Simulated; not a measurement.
# Cl on Co(0001): the work function

The potential energy of an electron, averaged over planes parallel to the surface, for a clean slab of Co(0001) and one with Cl on its upper face (PBE). Zero is each slab's Fermi level.

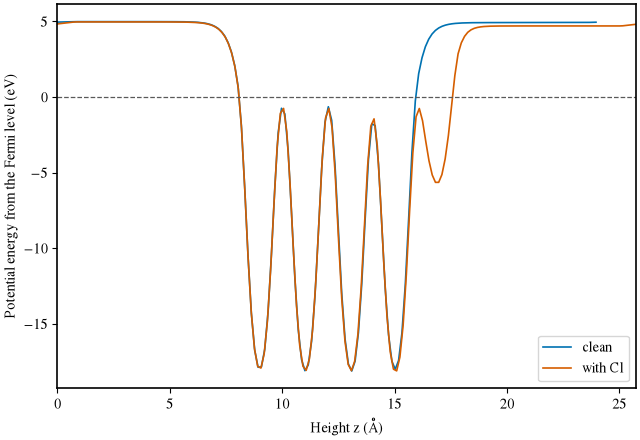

There is one Cl atom to 10.9 Å² of surface. Cl lowers the work function of the covered face from 4.92 to 4.70 eV; the bare lower face of the same slab stays at 4.97 eV. A drop means that the layer carries a dipole with its positive end outwards, of 0.01 e Å for each adsorbate. The slopes at the cell's edges are the counter-step of the dipole correction.

Unless a measurement is named, the values are calculated.

Run times and hardware (PBE, spin-polarised, cutoff 420 eV), all on 4 threads of Arm Neoverse V1, shared host:

| run | formula | atoms | k-mesh | wall time |
| --- | --- | --- | --- | --- |
| relaxation of atoms | Co | 4 | 12×12×1 | 34 s |
| relaxation of atoms and DOS | Co8Cl | 18 | 6×6×1 | 12 min |
